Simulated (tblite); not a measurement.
## C$_{5}$H$_{7}$FGeNO$_{2}$ (charge −1): frequency calculation

- system: C$_{5}$H$_{7}$FGeNO$_{2}$, charge −1
- method: GFN2-xTB harmonic vibrations, gas phase (tblite 0.8.0)

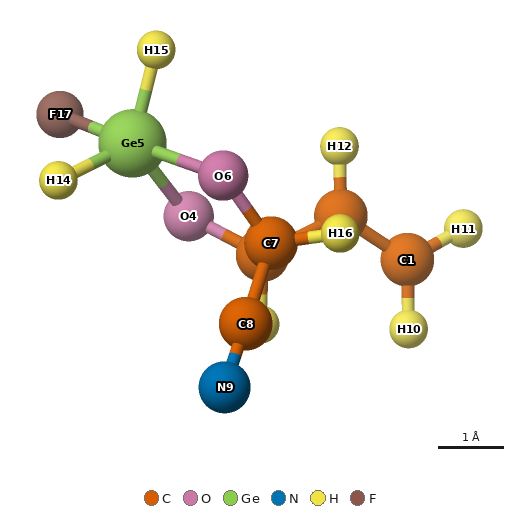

**Figure 1.** The input geometry (ball-and-stick view, seen at a tilt; atoms are numbered from 1 in the order of the input). Sticks mark near contacts.

### Input file
```
{"job": {"kind": "ir", "xc": "GFN2-xTB", "basis": "xTB"}, "charge": -1, "multiplicity": 1}
C      2.532482    -0.706296    -0.688657
C      1.566844     0.081271    -0.250702
C      0.148061     0.037584    -0.719479
O     -0.360732     1.296065    -0.917467
Ge    -1.530810     1.964300     0.292377
O     -1.347711     0.183036     1.174418
C     -0.696367    -0.713692     0.401381
C     -1.585588    -1.635142    -0.278383
N     -2.297250    -2.351514    -0.823169
H      2.356862    -1.439249    -1.460796
H      3.536755    -0.657293    -0.298333
H      1.745311     0.821540     0.518445
H      0.076779    -0.541137    -1.655795
H     -2.996841     1.821323    -0.033350
H     -1.112490     2.636392     1.579157
H      0.008333    -1.328623     1.002820
F     -1.434869     3.613678    -0.603458
```

The first line tells a small driver script what to run in tblite; the rest is the geometry in Å.

Machine: 1 CPU thread, shared host.

Command:
```bash
OMP_NUM_THREADS=1 python <driver script> task.json out
```

### What the program printed
```
mode    cm-1     km/mol
  1      30.0      1.45
  2      53.4      1.52
  3      70.6      1.00
  4     100.9      7.89
  5     132.8      8.31
  6     167.0      4.75
  7     194.3     15.97
  8     265.6     21.99
  9     274.3     67.11
 10     297.8     23.14
 11     340.8      6.15
 12     350.7    202.76
 13     424.0     40.68
 14     455.6     98.78
 15     513.7     54.66
 16     528.3     13.64
 17     593.7     24.57
 18     658.7      8.10
 19     674.7    205.41
 20     753.5     72.94
 21     784.0     31.41
 22     838.7    200.52
 23     854.7      8.60
 24     874.5     11.30
 25     940.2     16.19
 26     971.2      4.48
 27    1015.8     18.31
 28    1110.9     87.30
 29    1115.0    109.67
 30    1147.8     87.69
 31    1210.8     19.55
 32    1230.6     15.67
 33    1254.9      0.93
 34    1293.6     20.26
 35    1317.9     35.74
 36    1422.4      3.58
 37    1703.2     19.81
 38    1827.0    197.71
 39    1880.6    737.47
 40    2373.2    251.49
 41    2704.5    142.34
 42    2821.3    107.24
 43    3058.0     24.38
 44    3077.5     41.00
 45    3097.0     92.55
ZPE 279.959  H(298)-E 313.973  G(298)-E 180.536 kJ/mol  S 447.55 J/(mol K)
```

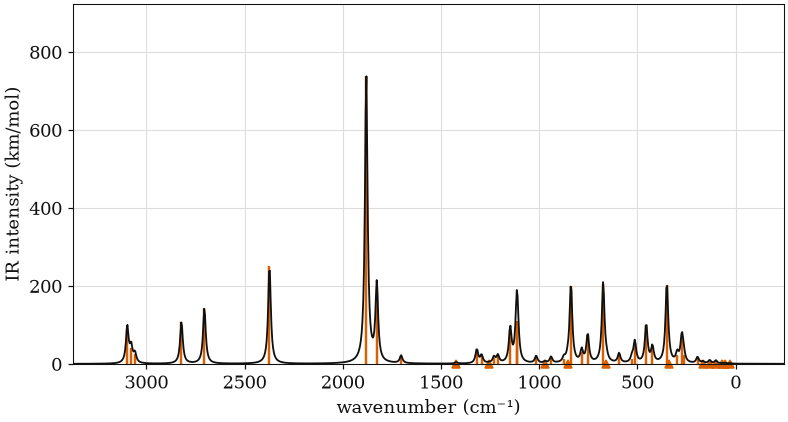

**Figure 2.** Harmonic infrared spectrum, unscaled: sticks (degenerate modes added up, dark ones marked on the axis) with a Lorentzian envelope of 16 cm⁻¹ full width, scaled to the tallest stick. 45 modes from 30 to 3097 cm⁻¹, none imaginary. The strongest line is at 1881 cm⁻¹ (737 km/mol).

### Results in brief

```json
{"quantity": "outcome", "value": "converged"}
{"quantity": "total energy", "value": "−877.3912 eV"}
{"quantity": "zero-point energy", "value": "66.9120 kcal/mol"}
{"quantity": "wall time", "value": "0.78 s"}
{"quantity": "peak memory", "value": "0.63 GiB"}
```

Hardware: one thread of Arm Neoverse V1. The machine was shared with other jobs.
